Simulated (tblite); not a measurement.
## Run report: C₇H₈O₂Si, frequency calculation

System: C₇H₈O₂Si.
Method: GFN2-xTB harmonic vibrations, gas phase (tblite 0.8.0).

It belongs to a series of runs on one base structure; here: H on Si replaced by propynyl.

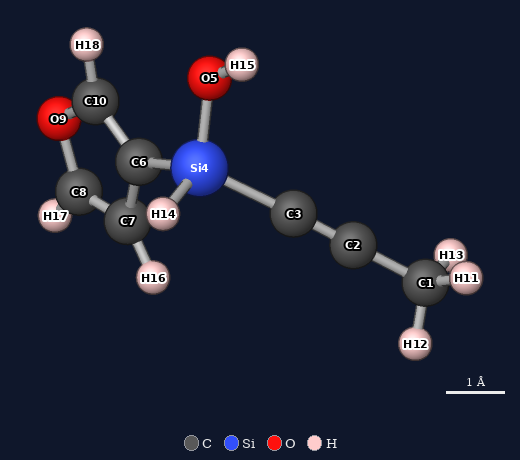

**Figure 1.** The input geometry (ball-and-stick view, seen at a tilt; atoms are numbered from 1 in the order of the input). Bond lengths as drawn: C–C 1.20 to 1.45 Å, C–H 1.07 to 1.09 Å, C–O 1.34 to 1.35 Å, C–Si 1.85 to 1.87 Å, H–O 0.95 Å, H–Si 1.47 Å and O–Si 1.63 Å.

Input
```
{"job": {"kind": "ir", "xc": "GFN2-xTB", "basis": "xTB"}, "charge": 0, "multiplicity": 1}
C      3.721429    -0.761411    -0.824283
C      2.497164    -0.160597    -0.343213
C      1.481250     0.349131     0.056834
Si    -0.103670     1.069115     0.686652
O     -0.301298     2.621578     0.225751
C     -1.541416     0.177016    -0.099769
C     -1.682880    -1.230176    -0.265202
C     -2.880611    -1.430585    -0.869972
O     -3.498836    -0.255876    -1.094078
C     -2.683466     0.703195    -0.626074
H      4.577189    -0.155669    -0.526323
H      3.833651    -1.761845    -0.406450
H      3.700130    -0.832570    -1.911582
H     -0.102474     0.963778     2.153386
H      0.346470     3.285753     0.441978
H     -0.971857    -1.974289     0.029855
H     -3.390734    -2.320026    -1.183386
H     -3.008800     1.719796    -0.720542
```

The first line tells a small driver script what to run in tblite; the rest is the geometry in Å.

Machine: 1 CPU thread, shared host.

Launched with:
```bash
OMP_NUM_THREADS=1 python <driver script> task.json out
```

What the program printed
```
mode    cm-1     km/mol
  1     -23.3      0.00
  2      20.5      0.01
  3      41.6      0.16
  4      96.1      0.64
  5     121.7      0.36
  6     157.9      1.88
  7     219.5     20.35
  8     245.2      1.07
  9     273.1     89.02
 10     290.3     30.50
 11     323.6      4.60
 12     335.7     28.27
 13     445.9     38.72
 14     562.8     32.19
 15     597.0      6.50
 16     605.9     29.01
 17     671.3    255.22
 18     696.2    189.15
 19     764.8      0.19
 20     782.6     10.91
 21     801.7    301.80
 22     841.2      1.28
 23     855.1     13.71
 24     878.4    165.69
 25     947.7     24.16
 26    1016.0      5.45
 27    1016.9      5.35
 28    1040.2     69.70
 29    1069.4      6.20
 30    1105.3      9.53
 31    1154.8      1.70
 32    1197.0      5.87
 33    1219.9     40.05
 34    1350.5      5.37
 35    1383.5      1.52
 36    1452.0      6.46
 37    1452.1      5.89
 38    1474.3    134.10
 39    1567.0     47.41
 40    2178.2    375.63
 41    2328.7    226.75
 42    3001.3     21.81
 43    3002.5     20.78
 44    3009.4     27.28
 45    3163.4     11.38
 46    3175.2     10.04
 47    3185.0     23.91
 48    3683.6     12.42
```

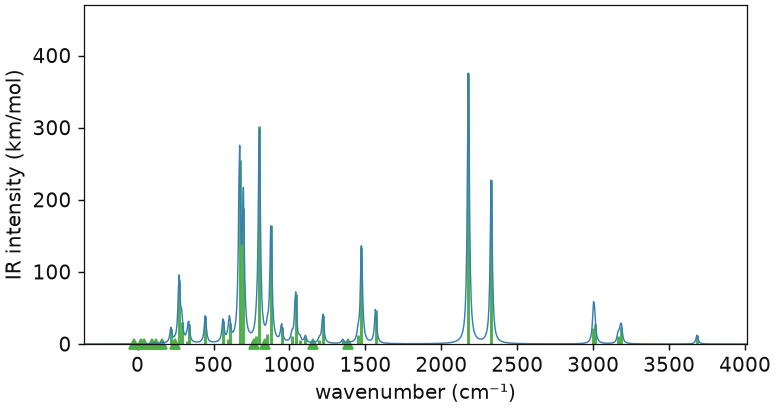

**Figure 2.** Harmonic infrared spectrum, unscaled: sticks (degenerate modes added up, dark ones marked on the axis) with a Lorentzian envelope of 16 cm⁻¹ full width, scaled to the tallest stick; imaginary modes are drawn at negative wavenumbers. 48 modes from 23i to 3684 cm⁻¹, 1 imaginary beyond 8i (23i cm⁻¹): not a clean minimum; so soft a mode can be a shallow saddle, an incomplete relaxation or noise of the force constants. The strongest line is at 2178 cm⁻¹ (376 km/mol).

Results in brief

| quantity | value |
| --- | --- |
| outcome | converged |
| total energy | −786.2509 eV |
| zero-point energy | 79.7730 kcal/mol |
| wall time | 1.4 s |
| peak memory | 0.18 GiB |

Hardware: one thread of Arm Neoverse N1. The machine was shared with other jobs.
